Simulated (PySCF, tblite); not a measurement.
# CH14Ge2SSi2, an adsorbate on a surface model (Si site with back bonds [SiH3], [GeH3], [GeH3]): infrared bands, interaction energy and NMR shifts, part 2 of 3

tblite 0.8.0 and PySCF 2.14.0. Atoms count from 0, parts from 1. The steps go on from the part before.

## 5. NMR shieldings: PBE0/pcSseg-1

What the job is given:

```
{"job": {"kind": "nmr", "xc": "PBE0", "basis": "pcSseg-1"}, "charge": 0, "multiplicity": 1, "parts": [{"atoms": "0-14", "charge": 0, "multiplicity": 1}, {"atoms": "15-19", "charge": 0, "multiplicity": 1}]}
Si    -0.188031     0.171080    -0.265576
Si    -2.124054    -0.849111     0.598115
Ge     0.887995     1.538783     1.345524
Ge     1.385703    -1.290063    -1.240425
S     -0.694758     1.500913    -1.922641
H     -1.753409    -2.136303     1.189731
H     -2.692245    -0.006115     1.655491
H     -3.158141    -1.067490    -0.412533
H     -0.041533     2.555142     1.950133
H      2.062167     2.365062     0.910407
H      1.394670     0.773073     2.532227
H      2.813995    -0.835460    -1.183688
H      1.157694    -1.620562    -2.683617
H      1.403186    -2.623591    -0.550137
H     -1.262663     2.439239    -1.180863
C     -1.832394    -3.742074    -2.077382
H     -2.623097    -3.208580    -2.588159
H     -0.943333    -3.121910    -2.039499
H     -1.609963    -4.655647    -2.612996
H     -2.147495    -3.982429    -1.070664
```

Method: GIAO PBE0/pcSseg-1 NMR shielding, non-relativistic, gas phase.

What it wrote:

```text
coarse grid: 73760 points
cycle   1  E = -5176.1759769295  dE = -1.425e+00  |g| = 1.203e+00  |ddm| = 4.066e+00
cycle   2  E = -5176.1454939051  dE =  3.048e-02  |g| = 1.168e+00  |ddm| = 1.273e+00
cycle   3  E = -5176.2753858753  dE = -1.299e-01  |g| = 1.147e-01  |ddm| = 8.751e-01
cycle   4  E = -5176.2774464046  dE = -2.061e-03  |g| = 3.638e-02  |ddm| = 1.992e-01
cycle   5  E = -5176.2779024767  dE = -4.561e-04  |g| = 5.675e-03  |ddm| = 6.990e-02
cycle   6  E = -5176.2779096718  dE = -7.195e-06  |g| = 1.488e-03  |ddm| = 8.204e-03
final grid: 148096 points
cycle   7  E = -5176.2780683587  dE =  4.622e-09  |g| = 1.702e-03  |ddm| = 5.431e-03
cycle   8  E = -5176.2780681401  dE =  2.186e-07  |g| = 2.115e-03  |ddm| = 5.180e-03
cycle   9  E = -5176.2780691603  dE = -1.020e-06  |g| = 1.560e-04  |ddm| = 2.549e-03
cycle  10  E = -5176.2780691661  dE = -5.827e-09  |g| = 1.692e-05  |ddm| = 2.597e-04
cycle  11  E = -5176.2780691662  dE = -4.820e-11  |g| = 3.751e-06  |ddm| = 3.030e-05
converged SCF energy = -5176.2780691662

GIAO shielding tensors (ppm)
atom      isotropic    diamagn.    paramagn.     s11        s22        s33       span
  0 Si     402.526     880.775    -478.249    345.304    398.075    464.200    118.896
  1 Si     444.503     881.752    -437.249    415.828    445.447    472.235     56.407
  2 Ge    1655.113    2758.009   -1102.896   1584.917   1642.620   1737.803    152.887
  3 Ge    1663.521    2758.026   -1094.505   1618.793   1647.017   1724.754    105.961
  4 S      758.907    1058.141    -299.234    662.484    693.063    921.176    258.692
  5 H       27.983      31.266      -3.283     24.890     25.934     33.124      8.234
  6 H       27.959      30.198      -2.240     23.765     26.765     33.346      9.580
  7 H       27.953      31.313      -3.360     24.844     26.142     32.873      8.029
  8 H       28.357      30.604      -2.247     21.489     23.355     40.225     18.736
  9 H       28.194      30.208      -2.015     21.428     22.963     40.189     18.761
 10 H       28.331      30.504      -2.173     21.337     23.028     40.629     19.292
 11 H       28.122      30.105      -1.982     20.576     23.397     40.393     19.817
 12 H       28.163      30.453      -2.290     21.973     22.699     39.818     17.844
 13 H       28.312      30.908      -2.596     21.801     23.055     40.079     18.278
 14 H       31.741      31.705       0.037     22.470     29.300     43.453     20.983
 15 C      190.017     251.575     -61.558    187.327    189.191    193.532      6.205
 16 H       31.389      30.527       0.863     27.181     30.196     36.790      9.610
 17 H       31.511      34.793      -3.282     25.377     27.837     41.319     15.942
 18 H       31.368      27.173       4.194     27.092     28.098     38.913     11.821
 19 H       31.499      31.246       0.254     27.052     31.052     36.394      9.342

== part 1 alone, relaxed ==
coarse grid: 58696 points
cycle   1  E = -5135.7418608175  dE = -1.272e+00  |g| = 1.172e+00  |ddm| = 3.721e+00
cycle   2  E = -5135.7145679499  dE =  2.729e-02  |g| = 1.130e+00  |ddm| = 1.194e+00
cycle   3  E = -5135.8224987963  dE = -1.079e-01  |g| = 1.162e-01  |ddm| = 8.369e-01
cycle   4  E = -5135.8245928363  dE = -2.094e-03  |g| = 3.418e-02  |ddm| = 1.942e-01
cycle   5  E = -5135.8249955292  dE = -4.027e-04  |g| = 5.724e-03  |ddm| = 6.673e-02
cycle   6  E = -5135.8250025447  dE = -7.016e-06  |g| = 1.372e-03  |ddm| = 7.977e-03
final grid: 115400 points
cycle   7  E = -5135.8250544032  dE =  2.165e-10  |g| = 1.554e-03  |ddm| = 4.945e-03
cycle   8  E = -5135.8250542369  dE =  1.663e-07  |g| = 1.928e-03  |ddm| = 4.892e-03
cycle   9  E = -5135.8250551074  dE = -8.705e-07  |g| = 1.539e-04  |ddm| = 2.353e-03
cycle  10  E = -5135.8250551128  dE = -5.457e-09  |g| = 1.512e-05  |ddm| = 2.457e-04
cycle  11  E = -5135.8250551129  dE = -6.185e-11  |g| = 2.861e-06  |ddm| = 2.620e-05
converged SCF energy = -5135.8250551129

GIAO shielding tensors (ppm)
atom      isotropic    diamagn.    paramagn.     s11        s22        s33       span
  0 Si     401.095     879.425    -478.330    345.337    396.120    461.828    116.490
  1 Si     446.590     879.779    -433.189    417.504    446.331    475.935     58.431
  2 Ge    1655.670    2757.415   -1101.745   1589.400   1639.409   1738.202    148.802
  3 Ge    1670.027    2756.417   -1086.391   1622.096   1649.668   1738.316    116.221
  4 S      758.595    1057.214    -298.619    663.023    695.607    917.156    254.133
  5 H       27.988      29.052      -1.065     23.994     26.207     33.763      9.769
  6 H       27.946      29.132      -1.186     24.004     26.606     33.228      9.224
  7 H       27.895      28.714      -0.819     24.362     25.838     33.485      9.123
  8 H       28.358      30.089      -1.731     21.557     23.301     40.218     18.661
  9 H       28.204      29.752      -1.548     21.511     22.996     40.105     18.594
 10 H       28.323      29.936      -1.613     21.370     22.901     40.697     19.327
 11 H       28.188      29.401      -1.213     20.918     23.442     40.205     19.286
 12 H       28.248      29.300      -1.053     21.231     22.953     40.560     19.328
 13 H       28.391      29.513      -1.122     21.411     23.070     40.691     19.280
 14 H       31.715      31.009       0.705     22.485     29.418     43.241     20.755

== part 2 alone, relaxed ==
coarse grid: 3568 points
cycle   1  E = -40.4269605399  dE = -1.671e-01  |g| = 2.740e-01  |ddm| = 1.568e+00
cycle   2  E = -40.4243522468  dE =  2.608e-03  |g| = 2.942e-01  |ddm| = 3.927e-01
cycle   3  E = -40.4467201375  dE = -2.237e-02  |g| = 1.346e-03  |ddm| = 1.959e-01
cycle   4  E = -40.4467206330  dE = -4.955e-07  |g| = 1.649e-04  |ddm| = 2.091e-03
final grid: 32696 points
cycle   5  E = -40.4526190505  dE = -7.845e-06  |g| = 4.755e-03  |ddm| = 9.361e-03
cycle   6  E = -40.4526181765  dE =  8.740e-07  |g| = 5.111e-03  |ddm| = 6.153e-03
cycle   7  E = -40.4526246553  dE = -6.479e-06  |g| = 1.805e-05  |ddm| = 3.214e-03
cycle   8  E = -40.4526246554  dE = -8.865e-11  |g| = 6.433e-06  |ddm| = 3.230e-05
converged SCF energy = -40.4526246554

GIAO shielding tensors (ppm)
atom      isotropic    diamagn.    paramagn.     s11        s22        s33       span
  0 C      192.424     250.195     -57.770    192.389    192.416    192.468      0.079
  1 H       31.482      30.395       1.086     28.268     28.270     37.907      9.639
  2 H       31.478      30.389       1.089     28.264     28.266     37.904      9.640
  3 H       31.478      30.389       1.089     28.264     28.266     37.904      9.639
  4 H       31.483      30.398       1.086     28.270     28.271     37.909      9.640
```

Wall time 3.1 min (1 thread of Arm Neoverse N1, shared host); peak memory 1.1 GiB.

The references, computed at this level on geometries of the same kind, shield at (ppm): 1H TMS 31.72, 13C TMS 186.9, 29Si TMS 349.2, 33S CS2 504, 73Ge GeMe4 1331. Their shielding less the atom's gives the shift. The references are single molecules in the gas phase.

| atoms | environment | σ (ppm) | δ (ppm) |
| --- | --- | --- | --- |
| C15 | carbon bonded to 4 H | 190.0 | -3.1 |
| H7 | hydrogen on a silicon bonded to Si | 27.95 | 3.76 |
| H6 | hydrogen on a silicon bonded to Si | 27.96 | 3.76 |
| H5 | hydrogen on a silicon bonded to Si | 27.98 | 3.73 |
| H11 | hydrogen on a germanium bonded to Si | 28.12 | 3.59 |
| H12 | hydrogen on a germanium bonded to Si | 28.16 | 3.55 |
| H9 | hydrogen on a germanium bonded to Si | 28.19 | 3.52 |
| H13 | hydrogen on a germanium bonded to Si | 28.31 | 3.41 |
| H10 | hydrogen on a germanium bonded to Si | 28.33 | 3.39 |
| H8 | hydrogen on a germanium bonded to Si | 28.36 | 3.36 |
| H18 | hydrogen on a carbon | 31.37 | 0.35 |
| H16 | hydrogen on a carbon | 31.39 | 0.33 |
| H19 | hydrogen on a carbon | 31.50 | 0.22 |
| H17 | hydrogen on a carbon | 31.51 | 0.21 |
| H14 | hydrogen on a sulfur bonded to Si | 31.74 | -0.02 |
| Si0 | silicon bonded to 2 Ge, S, Si | 402.5 | -53.4 |
| Si1 | silicon bonded to Si, 3 H | 444.5 | -95.3 |
| Ge2 | germanium bonded to Si, 3 H | 1655 | -324 |
| Ge3 | germanium bonded to Si, 3 H | 1664 | -333 |
| S4 | sulfur bonded to Si, H | 759 | -255 |

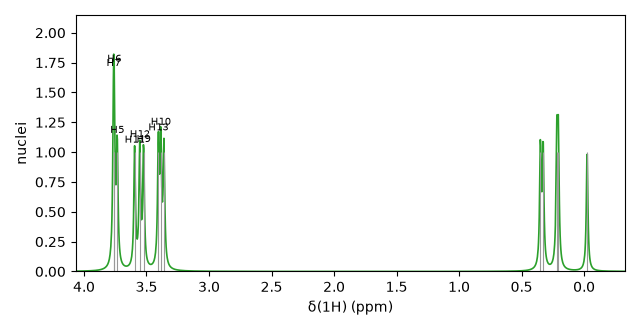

1H lines at the computed shifts, without couplings. Lines are broadened to a width of 0.02 ppm (Lorentzian).

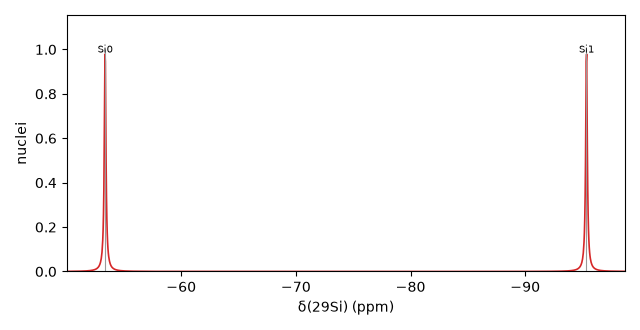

29Si lines at the computed shifts, without couplings. Lines are broadened to a width of 0.17 ppm (Lorentzian).

The run also stored atomic charges by several schemes (e):

| atoms | Mulliken | IAO | Hirshfeld | ESP fit |
| --- | --- | --- | --- | --- |
| Si0 | 0.08 | 0.16 | 0.11 | 0.05 |
| Si1 | 0.30 | 0.31 | 0.22 | 0.23 |
| Ge2 | -0.07 | 0.19 | 0.19 | 0.02 |
| Ge3 | -0.13 | 0.20 | 0.20 | 0.24 |
| S4 | -0.32 | -0.30 | -0.14 | -0.37 |
| C15 | -0.45 | -0.59 | -0.17 | -0.58 |

IAO charges:

Si0 0.16; Si1 0.31; Ge2 0.19; Ge3 0.20; S4 -0.30; H5 -0.10; H6 -0.09; H7 -0.08; H8 -0.07; H9 -0.06; H10 -0.07; H11 -0.06; H12 -0.06; H13 -0.07; H14 0.10; C15 -0.59; H16 0.15; H17 0.14; H18 0.15; H19 0.15

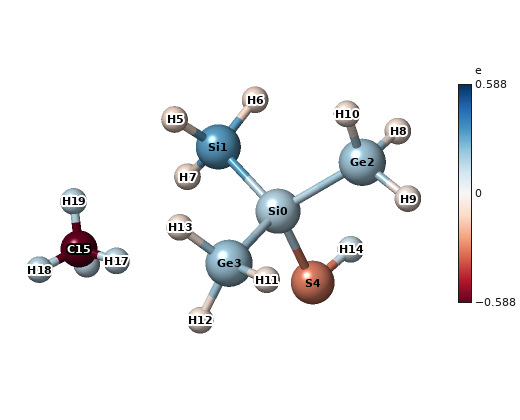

IAO charges, as colours on the atoms.

Mayer bond orders: Si0–Si1 0.83, Si0–Ge2 0.87, Si0–Ge3 0.88, Si0–S4 1.00.

Against the parts alone, each relaxed by itself:

| atom | σ alone (ppm) | σ in the cluster | shift on binding (ppm) |
| --- | --- | --- | --- |
| Ge3 | 1670.03 | 1663.52 | +6.51 |
| C15 | 192.42 | 190.02 | +2.41 |
| Si1 | 446.59 | 444.50 | +2.09 |
| Si0 | 401.10 | 402.53 | -1.43 |
| Ge2 | 1655.67 | 1655.11 | +0.56 |
| H18 | 31.48 | 31.37 | +0.11 |
| H16 | 31.48 | 31.39 | +0.09 |
| H12 | 28.25 | 28.16 | +0.08 |
| H13 | 28.39 | 28.31 | +0.08 |

## 6. Interaction energy: r2SCAN-D4/def2-SVP

The job, as its differences from that of step 5:

```diff
@@ -1,2 +1,2 @@
-{"job": {"kind": "nmr", "xc": "PBE0", "basis": "pcSseg-1"}, "charge": 0, "multiplicity": 1, "parts": [{"atoms": "0-14", "charge": 0, "multiplicity": 1}, {"atoms": "15-19", "charge": 0, "multiplicity": 1}]}
+{"job": {"kind": "inter", "xc": "r2SCAN", "basis": "def2-SVP", "disp": "d4"}, "charge": 0, "multiplicity": 1, "parts": [{"atoms": "0-14", "charge": 0, "multiplicity": 1}, {"atoms": "15-19", "charge": 0, "multiplicity": 1}]}
 Si    -0.188031     0.171080    -0.265576
```

Level: r2SCAN-D4/def2-SVP interaction energy, counterpoise and uncorrected, gas phase.

What it wrote:

```text
part 1, own basis, geometry of the cluster
coarse grid: 58696 points
cycle   1  E = -5136.2533109984  dE = -1.176e+00  |g| = 5.695e-01  |ddm| = 3.725e+00
cycle   2  E = -5136.2198072398  dE =  3.350e-02  |g| = 6.937e-01  |ddm| = 9.879e-01
cycle   3  E = -5136.2924580802  dE = -7.265e-02  |g| = 8.616e-02  |ddm| = 7.452e-01
cycle   4  E = -5136.2953173187  dE = -2.859e-03  |g| = 2.503e-02  |ddm| = 1.786e-01
cycle   5  E = -5136.2955090753  dE = -1.918e-04  |g| = 5.366e-03  |ddm| = 3.835e-02
cycle   6  E = -5136.2955170859  dE = -8.011e-06  |g| = 1.502e-03  |ddm| = 1.061e-02
final grid: 115400 points
cycle   7  E = -5136.2928902498  dE = -1.697e-07  |g| = 2.868e-03  |ddm| = 6.837e-03
cycle   8  E = -5136.2928893554  dE =  8.944e-07  |g| = 3.331e-03  |ddm| = 6.805e-03
cycle   9  E = -5136.2928918531  dE = -2.498e-06  |g| = 3.471e-04  |ddm| = 4.135e-03
cycle  10  E = -5136.2928918945  dE = -4.136e-08  |g| = 6.549e-05  |ddm| = 5.877e-04
cycle  11  E = -5136.2928918959  dE = -1.482e-09  |g| = 1.391e-05  |ddm| = 1.113e-04
cycle  12  E = -5136.2928918960  dE = -7.003e-11  |g| = 3.741e-06  |ddm| = 2.401e-05
converged SCF energy = -5136.2928918960

part 2, own basis, geometry of the cluster
coarse grid: 15072 points
cycle   1  E = -40.4236097354  dE = -1.865e-01  |g| = 3.112e-01  |ddm| = 1.816e+00
cycle   2  E = -40.4100100508  dE =  1.360e-02  |g| = 3.855e-01  |ddm| = 5.874e-01
cycle   3  E = -40.4510278369  dE = -4.102e-02  |g| = 2.480e-03  |ddm| = 3.168e-01
cycle   4  E = -40.4510298392  dE = -2.002e-06  |g| = 8.693e-04  |ddm| = 8.119e-03
final grid: 32696 points
cycle   5  E = -40.4513947411  dE =  9.895e-08  |g| = 1.524e-03  |ddm| = 2.716e-03
cycle   6  E = -40.4513943863  dE =  3.549e-07  |g| = 1.913e-03  |ddm| = 2.792e-03
cycle   7  E = -40.4513953524  dE = -9.661e-07  |g| = 3.318e-06  |ddm| = 1.527e-03
cycle   8  E = -40.4513953524  dE = -4.505e-12  |g| = 1.287e-06  |ddm| = 1.187e-05
converged SCF energy = -40.4513953524

part 1, own basis, relaxed alone
coarse grid: 58696 points
cycle   1  E = -5136.2536860783  dE = -1.176e+00  |g| = 5.698e-01  |ddm| = 3.724e+00
cycle   2  E = -5136.2202626200  dE =  3.342e-02  |g| = 6.940e-01  |ddm| = 9.893e-01
cycle   3  E = -5136.2928810619  dE = -7.262e-02  |g| = 8.565e-02  |ddm| = 7.450e-01
cycle   4  E = -5136.2957036868  dE = -2.823e-03  |g| = 2.504e-02  |ddm| = 1.776e-01
cycle   5  E = -5136.2958957239  dE = -1.920e-04  |g| = 5.360e-03  |ddm| = 3.836e-02
cycle   6  E = -5136.2959037456  dE = -8.022e-06  |g| = 1.509e-03  |ddm| = 1.061e-02
final grid: 115400 points
cycle   7  E = -5136.2932313238  dE = -1.346e-07  |g| = 2.870e-03  |ddm| = 6.662e-03
cycle   8  E = -5136.2932303582  dE =  9.656e-07  |g| = 3.364e-03  |ddm| = 6.906e-03
cycle   9  E = -5136.2932329490  dE = -2.591e-06  |g| = 3.669e-04  |ddm| = 4.230e-03
cycle  10  E = -5136.2932329947  dE = -4.574e-08  |g| = 6.408e-05  |ddm| = 6.092e-04
cycle  11  E = -5136.2932329961  dE = -1.407e-09  |g| = 1.400e-05  |ddm| = 1.090e-04
cycle  12  E = -5136.2932329962  dE = -6.639e-11  |g| = 3.841e-06  |ddm| = 2.382e-05
converged SCF energy = -5136.2932329962

part 2, own basis, relaxed alone
coarse grid: 15072 points
cycle   1  E = -40.4235056858  dE = -1.858e-01  |g| = 3.116e-01  |ddm| = 1.816e+00
cycle   2  E = -40.4099248811  dE =  1.358e-02  |g| = 3.858e-01  |ddm| = 5.879e-01
cycle   3  E = -40.4509911785  dE = -4.107e-02  |g| = 2.482e-03  |ddm| = 3.170e-01
cycle   4  E = -40.4509931869  dE = -2.008e-06  |g| = 8.706e-04  |ddm| = 8.140e-03
final grid: 32696 points
cycle   5  E = -40.4513628965  dE =  9.757e-08  |g| = 1.522e-03  |ddm| = 2.710e-03
cycle   6  E = -40.4513625439  dE =  3.526e-07  |g| = 1.909e-03  |ddm| = 2.787e-03
cycle   7  E = -40.4513635059  dE = -9.620e-07  |g| = 3.493e-06  |ddm| = 1.524e-03
cycle   8  E = -40.4513635059  dE = -4.590e-12  |g| = 1.434e-06  |ddm| = 1.192e-05
converged SCF energy = -40.4513635059

cluster
final grid: 148096 points
cycle   1  E = -5176.7456858446  dE = -1.566e-03  |g| = 1.035e-02  |ddm| = 3.070e-01
cycle   2  E = -5176.7456758550  dE =  9.990e-06  |g| = 1.210e-02  |ddm| = 2.614e-02
cycle   3  E = -5176.7457202726  dE = -4.442e-05  |g| = 1.315e-03  |ddm| = 1.441e-02
cycle   4  E = -5176.7457207432  dE = -4.705e-07  |g| = 4.604e-04  |ddm| = 2.256e-03
cycle   5  E = -5176.7457207932  dE = -4.998e-08  |g| = 1.282e-04  |ddm| = 7.158e-04
cycle   6  E = -5176.7457207979  dE = -4.711e-09  |g| = 3.740e-05  |ddm| = 2.052e-04
cycle   7  E = -5176.7457207983  dE = -4.293e-10  |g| = 9.254e-06  |ddm| = 6.206e-05
converged SCF energy = -5176.7457207983

part 1 in the basis of the cluster
final grid: 148096 points
cycle   1  E = -5136.2933441574  dE = -4.606e-04  |g| = 8.878e-04  |ddm| = 2.062e-01
cycle   2  E = -5136.2933442720  dE = -1.146e-07  |g| = 7.501e-04  |ddm| = 3.517e-03
cycle   3  E = -5136.2933444471  dE = -1.751e-07  |g| = 3.722e-04  |ddm| = 1.725e-03
cycle   4  E = -5136.2933444971  dE = -5.003e-08  |g| = 6.371e-05  |ddm| = 6.237e-04
cycle   5  E = -5136.2933444985  dE = -1.389e-09  |g| = 1.800e-05  |ddm| = 1.310e-04
cycle   6  E = -5136.2933444986  dE = -9.459e-11  |g| = 4.182e-06  |ddm| = 3.203e-05
converged SCF energy = -5136.2933444986

part 2 in the basis of the cluster
final grid: 148096 points
cycle   1  E = -40.4516279632  dE = -2.320e-04  |g| = 2.228e-03  |ddm| = 9.609e-02
cycle   2  E = -40.4516310725  dE = -3.109e-06  |g| = 5.995e-04  |ddm| = 9.506e-03
cycle   3  E = -40.4516311319  dE = -5.934e-08  |g| = 5.636e-04  |ddm| = 1.444e-03
cycle   4  E = -40.4516312156  dE = -8.377e-08  |g| = 8.376e-05  |ddm| = 5.372e-04
cycle   5  E = -40.4516312176  dE = -1.907e-09  |g| = 2.003e-05  |ddm| = 9.423e-05
cycle   6  E = -40.4516312177  dE = -1.206e-10  |g| = 3.763e-07  |ddm| = 2.127e-05
converged SCF energy = -40.4516312177

Interaction energy (kcal/mol)
  counterpoise       -1.161
  uncorrected        -1.598
  dispersion part    -0.694
  deformation         0.194
  binding            -0.967

Decomposition of the uncorrected value (kcal/mol)
  electrostatic      -0.609
  Pauli               0.709
  orbital            -1.005
  dispersion         -0.694

Charge of each part in the cluster: -0.003 0.003
```

Run time: 2.9 min. Hardware: 1 thread of Arm Neoverse N1, shared host; peak memory 0.66 GiB.

Counterpoise interaction energy: -1.16 kcal/mol.

(Continued in part 3 of 3.)
